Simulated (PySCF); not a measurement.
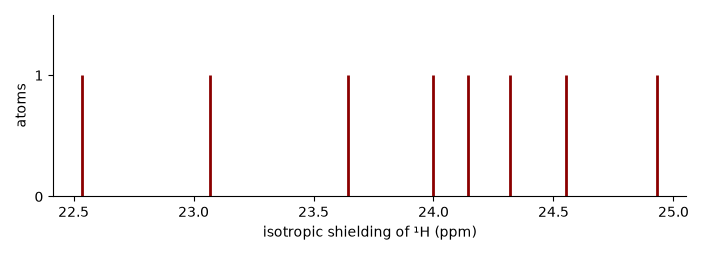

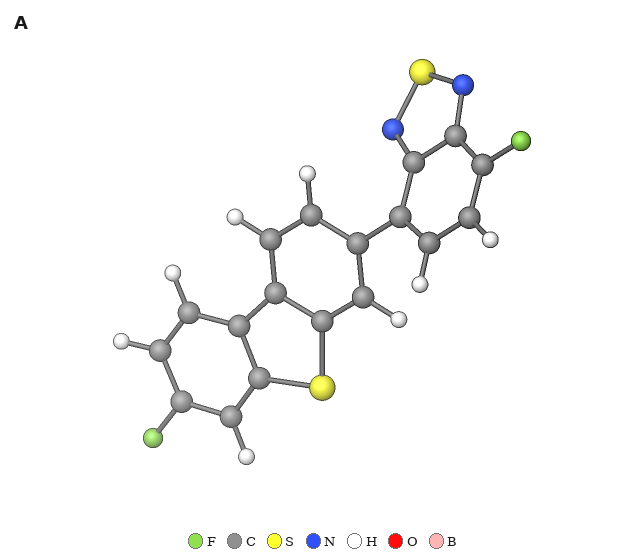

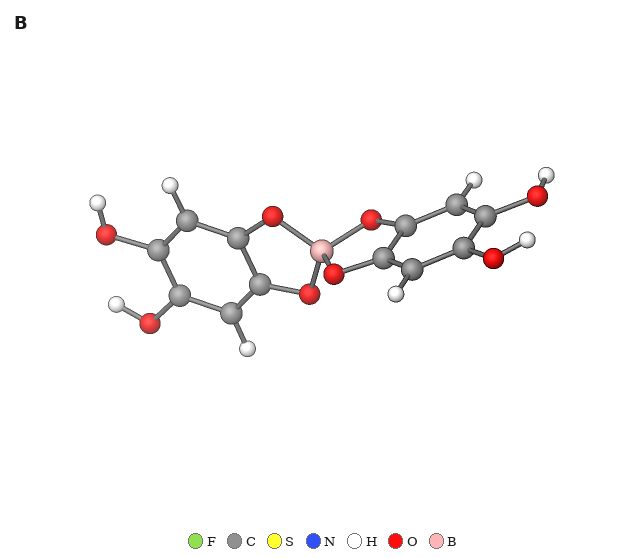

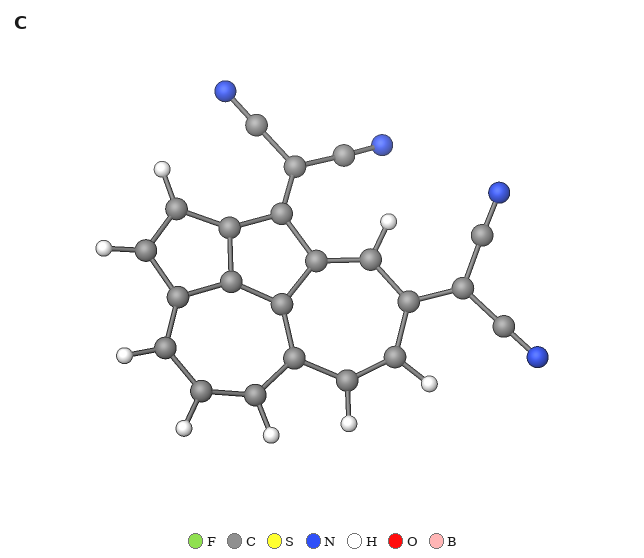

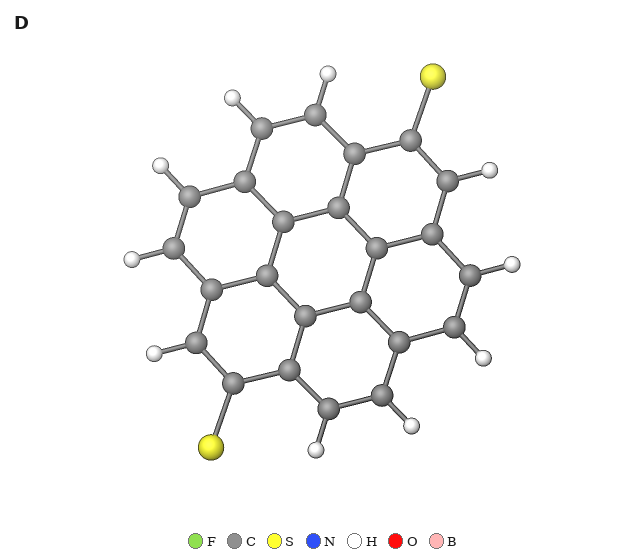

The sticks are computed shieldings of one of the molecules, for one fixed geometry (GFN2-xTB) with near-equal lines merged to their mean. Low shielding means a high chemical shift. Method: GIAO KT3/pcSseg-1 NMR shielding, non-relativistic, gas phase (PySCF 2.14.0).

> Which molecule gives this pattern?

C, `N#CC(C#N)=c1ccc2cccc3ccc4c(=C(C#N)C#N)c(c1)c2c34`. Its 8 H atoms give lines at 22.53, 23.07, 23.64, 24.00, 24.15, 24.32, 24.55, 24.93 ppm.

The geometry is semi-empirical. Around B such bond lengths and angles can be off by a tenth of an ångström or more and by several degrees, and values that hang on the shape move with them.

Time and hardware: 4 timed runs behind this (KT3/pcSseg-1 NMR shielding; inputs of 29 to 36 atoms) needed 33 s to 1.7 min of wall time each, on 1 to 2 threads of Arm Neoverse N1 or Arm Neoverse V1. The hosts were shared with other jobs.
